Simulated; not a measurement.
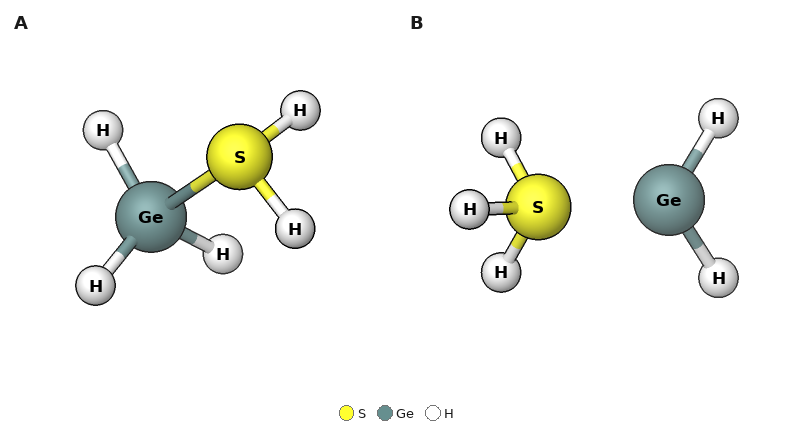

2 stationary structures of one formula. Charge +1, singlet. Geometries: PBE0-D4/def2-TZVP. Electronic energies: RHF-CCSD(T) (frozen core)/def2-TZVPP, without zero-point energy. No frequency run is at hand to confirm each as a minimum. Each is one conformer, not always the lowest.

> Which is lowest in energy, and by how much?

A is lowest (Cs); B lies 58.4 kcal/mol above it.

Give E(B) − E(A) in kcal/mol at these levels too: ωB97M-V/def2-TZVPP; B3LYP-D4/def2-TZVPP; r2SCAN-D4/def2-TZVPP; PBE0-D4/def2-TZVPP; PBE0-D4/def2-TZVP; PBE-D4/def2-TZVPP; RHF-CCSD(T) (frozen core)/def2-TZVPP.

| level | E(B) − E(A) (kcal/mol) |
| --- | --- |
| ωB97M-V/def2-TZVPP | +55.8 |
| B3LYP-D4/def2-TZVPP | +53.0 |
| r2SCAN-D4/def2-TZVPP | +58.8 |
| PBE0-D4/def2-TZVPP | +56.8 |
| PBE0-D4/def2-TZVP | +56.9 |
| PBE-D4/def2-TZVPP | +53.9 |
| RHF-CCSD(T) (frozen core)/def2-TZVPP | +58.4 |

Time and hardware: 14 timed runs behind this (inputs of 7 atoms) took 2.9 to 59 s of wall time each (median 8.5 s), on 2 threads of AMD EPYC. The hosts were shared with other jobs. The program was a development build.
